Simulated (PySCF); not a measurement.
# [F(H2O)Mn(mu-Cl)2Cu(NH3)2]2+: magnetic exchange

Aim: compute the magnetic exchange of [F(H2O)Mn(mu-Cl)2Cu(NH3)2]2+.

Programs: PySCF 2.14.0, with routines of our own; each step states its level. All values are computed. Atoms count from 0.

## 1. The starting structure

16 atoms, charge 2, high-spin multiplicity 6; geometry from: idealised, bond lengths from ionic radii.

The system (edge-sharing dimer): [F(H2O)Mn(mu-Cl)2Cu(NH3)2]2+. The metals (Mn(III), Cu(II)) are 3.22 Å apart; the bridge angle is 89°; the spin sites are atom 0 (4 unpaired) and atom 1 (1 unpaired).

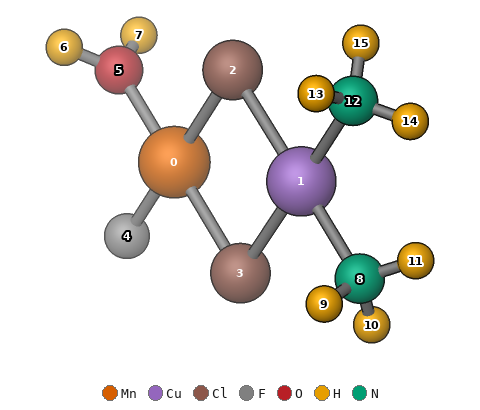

The starting geometry (manganese orange, copper purple, chlorine brown, fluorine grey, oxygen red, hydrogen amber, nitrogen teal); sticks join atoms by distance alone.

## 2. Magnetic exchange: PBE0/def2-SVP H:def2-SV(P) in water

The job: settings as JSON, then the geometry in Å.

```
{"job": {"kind": "bs", "xc": "PBE0", "basis": {"default": "def2-SVP", "H": "def2-SV(P)"}, "grid": 1, "solvent": "water"}, "charge": 2, "high_spin_multiplicity": 6, "spin_sites": [[[0], 4], [[1], 1]]}
Mn    -2.420200    -0.225700    -0.000000
Cu     0.796600    -0.225700    -0.000000
Cl    -0.843600     1.413600    -0.000000
Cl    -0.843600    -1.864900    -0.000000
F     -3.698600    -1.542000    -0.000000
O     -3.740400     1.133700    -0.000000
H     -4.152700     1.558200     0.766300
H     -4.152700     1.558200    -0.766300
N      2.190000    -1.660400    -0.000000
H      2.445900    -1.923800     0.951600
H      1.854700    -2.498000    -0.475800
H      3.037000    -1.349600    -0.475800
N      2.190000     1.209000    -0.000000
H      2.445900     1.472500     0.951600
H      3.037000     0.898300    -0.475800
H      1.854700     2.046600    -0.475800
```

Method: PBE0/def2-SVP H:def2-SV(P) high-spin and broken-symmetry single points, IEF-PCM water.

Command:

```sh
$ OMP_NUM_THREADS=1 python exch_run.py task.json out
```

One launch serves the whole session: the jobs run in the order shown.

The log of the run:

```text
high-spin state, multiplicity 6
final grid: 68024 points
cycle   1  E = -3868.8657246461  dE =  1.147e+02  |g| = 8.755e+00  |ddm| = 3.673e+01
cycle   2  E = -3690.3141361885  dE =  1.786e+02  |g| = 7.269e+00  |ddm| = 3.910e+01
cycle   3  E = -3851.7310197872  dE = -1.614e+02  |g| = 8.498e+00  |ddm| = 2.492e+01
cycle   4  E = -3947.7157355087  dE = -9.598e+01  |g| = 5.665e+00  |ddm| = 9.223e+00
cycle   5  E = -3947.5348330769  dE =  1.809e-01  |g| = 5.636e+00  |ddm| = 1.057e+01
cycle   6  E = -3988.8655226279  dE = -4.133e+01  |g| = 3.531e+00  |ddm| = 9.225e+00
cycle   7  E = -3952.1095743913  dE =  3.676e+01  |g| = 5.782e+00  |ddm| = 7.275e+00
cycle   8  E = -3955.3306111307  dE = -3.221e+00  |g| = 6.213e+00  |ddm| = 1.451e+00
cycle   9  E = -3955.7399795383  dE = -4.094e-01  |g| = 6.369e+00  |ddm| = 2.658e-01
cycle  10  E = -3954.3011764830  dE =  1.439e+00  |g| = 5.757e+00  |ddm| = 1.059e+00
cycle  11  E = -3975.0731414246  dE = -2.077e+01  |g| = 5.693e+00  |ddm| = 9.651e+00
cycle  12  E = -3986.7359345374  dE = -1.166e+01  |g| = 4.658e+00  |ddm| = 6.544e+00
cycle  13  E = -3988.5037950726  dE = -1.768e+00  |g| = 4.449e+00  |ddm| = 2.594e+00
cycle  14  E = -3988.8462134683  dE = -3.424e-01  |g| = 4.391e+00  |ddm| = 2.218e+00
cycle  15  E = -3933.7317343666  dE =  5.511e+01  |g| = 7.172e+00  |ddm| = 1.290e+01
cycle  16  E = -3997.6983939458  dE = -6.397e+01  |g| = 1.932e+00  |ddm| = 1.237e+01
cycle  17  E = -3998.1262008196  dE = -4.278e-01  |g| = 1.446e+00  |ddm| = 1.623e+00
cycle  18  E = -3998.2782873422  dE = -1.521e-01  |g| = 1.318e+00  |ddm| = 8.642e-01
cycle  19  E = -3967.0381950543  dE =  3.124e+01  |g| = 6.384e+00  |ddm| = 5.072e+00
cycle  20  E = -3998.9400454050  dE = -3.190e+01  |g| = 8.695e-01  |ddm| = 4.838e+00
cycle  21  E = -3998.7853970056  dE =  1.546e-01  |g| = 9.422e-01  |ddm| = 1.502e+00
cycle  22  E = -3998.9137859425  dE = -1.284e-01  |g| = 7.830e-01  |ddm| = 2.528e-01
cycle  23  E = -3999.0515401887  dE = -1.378e-01  |g| = 5.426e-01  |ddm| = 4.465e-01
cycle  24  E = -3999.1968136137  dE = -1.453e-01  |g| = 1.401e-01  |ddm| = 7.505e-01
cycle  25  E = -3999.2225996513  dE = -2.579e-02  |g| = 5.510e-02  |ddm| = 5.370e-01
cycle  26  E = -3999.2266180537  dE = -4.018e-03  |g| = 4.380e-02  |ddm| = 1.790e-01
cycle  27  E = -3999.2283400181  dE = -1.722e-03  |g| = 2.150e-02  |ddm| = 1.088e-01
cycle  28  E = -3999.2287553654  dE = -4.153e-04  |g| = 1.462e-02  |ddm| = 8.124e-02
cycle  29  E = -3999.2288584392  dE = -1.031e-04  |g| = 6.311e-03  |ddm| = 1.474e-02
cycle  30  E = -3999.2288683318  dE = -9.893e-06  |g| = 4.181e-03  |ddm| = 6.087e-03
cycle  31  E = -3999.2288768859  dE = -8.554e-06  |g| = 1.575e-03  |ddm| = 6.427e-03
cycle  32  E = -3999.2288795671  dE = -2.681e-06  |g| = 6.593e-04  |ddm| = 4.261e-03
cycle  33  E = -3999.2288800756  dE = -5.085e-07  |g| = 2.965e-04  |ddm| = 1.927e-03
cycle  34  E = -3999.2288801664  dE = -9.089e-08  |g| = 1.739e-04  |ddm| = 7.418e-04
cycle  35  E = -3999.2288802133  dE = -4.681e-08  |g| = 1.070e-04  |ddm| = 5.963e-04
SCF not converged, last energy = -3999.2288802133
restart with level shift 0.3
final grid: 68024 points
cycle   1  E = -3923.9187823519  dE =  5.962e+01  |g| = 1.228e+01  |ddm| = 3.095e+01
cycle   2  E = -3703.3353395102  dE =  2.206e+02  |g| = 9.782e+00  |ddm| = 3.312e+01
cycle   3  E = -3816.9978472652  dE = -1.137e+02  |g| = 7.997e+00  |ddm| = 2.215e+01
cycle   4  E = -3983.3246989878  dE = -1.663e+02  |g| = 4.114e+00  |ddm| = 1.138e+01
cycle   5  E = -3942.9358786051  dE =  4.039e+01  |g| = 6.367e+00  |ddm| = 1.244e+01
cycle   6  E = -3988.4450171212  dE = -4.551e+01  |g| = 5.028e+00  |ddm| = 9.518e+00
cycle   7  E = -3993.4800808799  dE = -5.035e+00  |g| = 3.737e+00  |ddm| = 1.210e+00
cycle   8  E = -3996.4039116895  dE = -2.924e+00  |g| = 2.429e+00  |ddm| = 1.910e+00
cycle   9  E = -3996.7295734772  dE = -3.257e-01  |g| = 2.262e+00  |ddm| = 9.588e-01
cycle  10  E = -3996.0454872085  dE =  6.841e-01  |g| = 2.548e+00  |ddm| = 1.210e+00
...
cycle  30  E = -3999.2288792626  dE = -7.929e-07  |g| = 3.241e-04  |ddm| = 1.811e-03
cycle  31  E = -3999.2288797262  dE = -4.636e-07  |g| = 2.404e-04  |ddm| = 1.559e-03
cycle  32  E = -3999.2288799301  dE = -2.039e-07  |g| = 1.753e-04  |ddm| = 9.581e-04
cycle  33  E = -3999.2288800414  dE = -1.114e-07  |g| = 1.314e-04  |ddm| = 6.880e-04
cycle  34  E = -3999.2288801029  dE = -6.147e-08  |g| = 9.995e-05  |ddm| = 4.908e-04
cycle  35  E = -3999.2288801439  dE = -4.098e-08  |g| = 7.800e-05  |ddm| = 3.870e-04
cycle  36  E = -3999.2288801715  dE = -2.758e-08  |g| = 6.711e-05  |ddm| = 3.054e-04
cycle  37  E = -3999.2288801911  dE = -1.965e-08  |g| = 4.983e-05  |ddm| = 2.688e-04
cycle  38  E = -3999.2288802045  dE = -1.339e-08  |g| = 3.919e-05  |ddm| = 2.320e-04
cycle  39  E = -3999.2288802124  dE = -7.873e-09  |g| = 3.144e-05  |ddm| = 1.818e-04
level shift removed, Fock matrix diagonalised once more
converged SCF energy = -3999.2288802124

broken-symmetry state, M_S = 1.5, start: spins of the second site flipped
final grid: 68024 points
cycle   1  E = -3999.2266755745  dE = -6.782e-03  |g| = 2.831e-02  |ddm| = 1.531e-01
cycle   2  E = -3999.2269614475  dE = -2.859e-04  |g| = 5.247e-02  |ddm| = 7.874e-02
cycle   3  E = -3999.2282787904  dE = -1.317e-03  |g| = 1.261e-02  |ddm| = 4.529e-02
cycle   4  E = -3999.2287225035  dE = -4.437e-04  |g| = 6.510e-03  |ddm| = 5.458e-02
cycle   5  E = -3999.2287557015  dE = -3.320e-05  |g| = 3.673e-03  |ddm| = 1.069e-02
cycle   6  E = -3999.2287676122  dE = -1.191e-05  |g| = 1.234e-03  |ddm| = 7.762e-03
cycle   7  E = -3999.2287684218  dE = -8.096e-07  |g| = 6.600e-04  |ddm| = 1.503e-03
cycle   8  E = -3999.2287689106  dE = -4.889e-07  |g| = 2.055e-04  |ddm| = 1.890e-03
cycle   9  E = -3999.2287689423  dE = -3.163e-08  |g| = 9.107e-05  |ddm| = 3.573e-04
cycle  10  E = -3999.2287689522  dE = -9.934e-09  |g| = 3.825e-05  |ddm| = 2.276e-04
converged SCF energy = -3999.2287689522

<S^2> high spin = 8.8307, broken symmetry = 4.8352
E(HS) - E(BS) = -24.42 cm-1
J_noodleman = 6.10 cm-1
J_unprojected = 4.88 cm-1
J_yamaguchi = 6.11 cm-1
```

Run time: 3.2 min. Hardware: 1 thread of Arm Neoverse N1, shared host.

From this job:

| quantity | value |
| --- | --- |
| J (Yamaguchi) | 6 cm⁻¹ |
| low less high spin, projected | 0.1 kcal/mol |

Mulliken spin populations of the high-spin state:

Mn0 4.13; Cu1 0.60; Cl2 0.02; Cl3 -0.01; F4 -0.01; O5 0.00; H6 0.00; H7 0.00; N8 0.14; H9 0.00; H10 0.00; H11 0.00; N12 0.14; H13 0.00; H14 0.00; H15 0.00

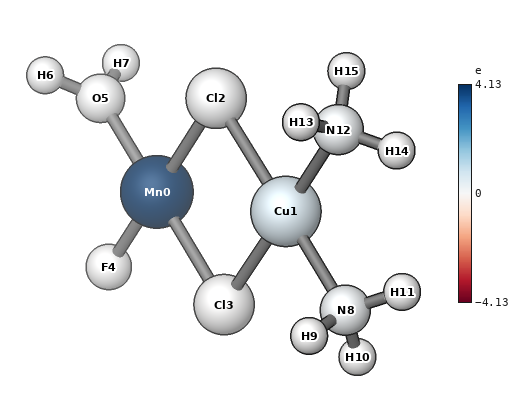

Mulliken spin populations of the high-spin state, as colours on the atoms.

## 3. Magnetic exchange: CASSCF and SC-NEVPT2/def2-SVP H:def2-SV(P) (5,5) in water

The job, as its differences from that of step 2:

```diff
@@ -1,2 +1,2 @@
-{"job": {"kind": "bs", "xc": "PBE0", "basis": {"default": "def2-SVP", "H": "def2-SV(P)"}, "grid": 1, "solvent": "water"}, "charge": 2, "high_spin_multiplicity": 6, "spin_sites": [[[0], 4], [[1], 1]]}
+{"job": {"kind": "cas", "xc": "PBE0", "basis": {"default": "def2-SVP", "H": "def2-SV(P)"}, "grid": 1, "active": "magnetic", "zfs": false, "npt": 3, "solvent": "water"}, "charge": 2, "high_spin_multiplicity": 6, "spin_sites": [[[0], 4], [[1], 1]]}
 Mn    -2.420200    -0.225700    -0.000000
```

With the program's defaults for keys left out, this is: CASSCF and SC-NEVPT2/def2-SVP H:def2-SV(P) spin states, IEF-PCM water.

The log of the run:

```text
start orbitals: natural orbitals of the high-spin PBE0 determinant (converged)
active space: 5 electrons in 5 orbitals, 60 closed; orbitals optimised for multiplicities 6 4
macro   0  E = -3994.5174344854  dE =  0.000e+00  |g| = 1.028e+00
macro   1  E = -3994.6036649859  dE = -8.623e-02  |g| = 4.219e-01
macro   2  E = -3994.6308122887  dE = -2.715e-02  |g| = 3.921e-01
macro   3  E = -3994.6371905753  dE = -6.378e-03  |g| = 9.798e-02
macro   4  E = -3994.6383471138  dE = -1.157e-03  |g| = 4.625e-02
macro   5  E = -3994.6384483288  dE = -1.012e-04  |g| = 1.430e-02
macro   6  E = -3994.6384605747  dE = -1.225e-05  |g| = 3.066e-03
macro   7  E = -3994.6384617553  dE = -1.181e-06  |g| = 1.494e-03
macro   8  E = -3994.6384622832  dE = -5.279e-07  |g| = 1.239e-03
macro   9  E = -3994.6384627941  dE = -5.109e-07  |g| = 1.193e-03
macro  10  E = -3994.6384631216  dE = -3.274e-07  |g| = 7.524e-04
macro  11  E = -3994.6384631813  dE = -5.977e-08  |g| = 2.192e-04
CASSCF converged, mean energy = -3994.6384631813
2S+1 = 6  root 0  E(CAS) = -3994.63852125  E(NEVPT2) = -3996.19206937  occupations 1.000 1.000 1.000 1.000 1.000
2S+1 = 4  root 0  E(CAS) = -3994.63840511  E(NEVPT2) = -3996.19200504  occupations 1.001 1.000 1.000 1.000 0.999
```

Run time: 22 s. Hardware: 1 thread of Arm Neoverse N1, shared host.

The solvent's field is frozen at that of the high-spin determinant; only differences between these total energies have meaning.

Key values:

| quantity | value |
| --- | --- |
| J (CASSCF) | 5 cm⁻¹ |
| J (NEVPT2) | 3 cm⁻¹ |
| low less high spin (NEVPT2) | 0.0 kcal/mol |

## 4. Magnetic exchange: M06-2X/def2-SVP H:def2-SV(P) in water

The job, as its differences from that of step 3:

```diff
@@ -1,2 +1,2 @@
-{"job": {"kind": "cas", "xc": "PBE0", "basis": {"default": "def2-SVP", "H": "def2-SV(P)"}, "grid": 1, "active": "magnetic", "zfs": false, "npt": 3, "solvent": "water"}, "charge": 2, "high_spin_multiplicity": 6, "spin_sites": [[[0], 4], [[1], 1]]}
+{"job": {"kind": "bs", "xc": "M06-2X", "basis": {"default": "def2-SVP", "H": "def2-SV(P)"}, "grid": 2, "solvent": "water"}, "charge": 2, "high_spin_multiplicity": 6, "spin_sites": [[[0], 4], [[1], 1]]}
 Mn    -2.420200    -0.225700    -0.000000
```

With the program's defaults for keys left out, this is: M06-2X/def2-SVP H:def2-SV(P) high-spin and broken-symmetry single points, IEF-PCM water.

The log of the run:

```text
high-spin state, multiplicity 6
final grid: 137560 points
cycle   1  E = -4000.0692337112  dE = -9.854e-03  |g| = 7.744e-02  |ddm| = 2.142e-01
cycle   2  E = -4000.0668432450  dE =  2.390e-03  |g| = 1.152e-01  |ddm| = 1.576e-01
cycle   3  E = -4000.0726118092  dE = -5.769e-03  |g| = 1.415e-02  |ddm| = 9.359e-02
cycle   4  E = -4000.0728174324  dE = -2.056e-04  |g| = 8.627e-03  |ddm| = 2.359e-02
cycle   5  E = -4000.0729084580  dE = -9.103e-05  |g| = 3.122e-03  |ddm| = 1.835e-02
cycle   6  E = -4000.0729224435  dE = -1.399e-05  |g| = 1.605e-03  |ddm| = 8.591e-03
cycle   7  E = -4000.0729243323  dE = -1.889e-06  |g| = 7.993e-04  |ddm| = 1.997e-03
cycle   8  E = -4000.0729252022  dE = -8.699e-07  |g| = 4.272e-04  |ddm| = 1.728e-03
cycle   9  E = -4000.0729256359  dE = -4.337e-07  |g| = 2.097e-04  |ddm| = 1.369e-03
cycle  10  E = -4000.0729257451  dE = -1.092e-07  |g| = 1.387e-04  |ddm| = 6.310e-04
cycle  11  E = -4000.0729258020  dE = -5.686e-08  |g| = 3.951e-05  |ddm| = 7.118e-04
cycle  12  E = -4000.0729258058  dE = -3.831e-09  |g| = 2.566e-05  |ddm| = 1.468e-04
converged SCF energy = -4000.0729258058

broken-symmetry state, M_S = 1.5, start: spins of the second site flipped
final grid: 137560 points
cycle   1  E = -4000.0692120554  dE = -7.690e-03  |g| = 2.805e-02  |ddm| = 1.223e-01
cycle   2  E = -4000.0711344639  dE = -1.922e-03  |g| = 2.295e-02  |ddm| = 6.584e-02
cycle   3  E = -4000.0718006458  dE = -6.662e-04  |g| = 1.887e-02  |ddm| = 3.592e-02
cycle   4  E = -4000.0727282136  dE = -9.276e-04  |g| = 7.405e-03  |ddm| = 6.498e-02
cycle   5  E = -4000.0728963230  dE = -1.681e-04  |g| = 3.579e-03  |ddm| = 3.143e-02
cycle   6  E = -4000.0729167361  dE = -2.041e-05  |g| = 1.581e-03  |ddm| = 8.441e-03
cycle   7  E = -4000.0729260387  dE = -9.303e-06  |g| = 5.096e-04  |ddm| = 9.192e-03
cycle   8  E = -4000.0729265890  dE = -5.503e-07  |g| = 3.513e-04  |ddm| = 1.527e-03
cycle   9  E = -4000.0729268066  dE = -2.176e-07  |g| = 1.818e-04  |ddm| = 1.012e-03
cycle  10  E = -4000.0729268641  dE = -5.751e-08  |g| = 1.051e-04  |ddm| = 5.111e-04
cycle  11  E = -4000.0729268899  dE = -2.583e-08  |g| = 6.131e-05  |ddm| = 4.246e-04
cycle  12  E = -4000.0729268974  dE = -7.500e-09  |g| = 2.585e-05  |ddm| = 2.175e-04
converged SCF energy = -4000.0729268974

<S^2> high spin = 8.8590, broken symmetry = 4.8630
E(HS) - E(BS) = 0.24 cm-1
J_noodleman = -0.06 cm-1
J_unprojected = -0.05 cm-1
J_yamaguchi = -0.06 cm-1
```

Wall time 2 min (1 thread of Arm Neoverse N1, shared host).

From this job:

| quantity | value |
| --- | --- |
| J (Yamaguchi) | 0 cm⁻¹ |
| low less high spin, projected | 0.0 kcal/mol |

(Part 1 of 2 ends here.)
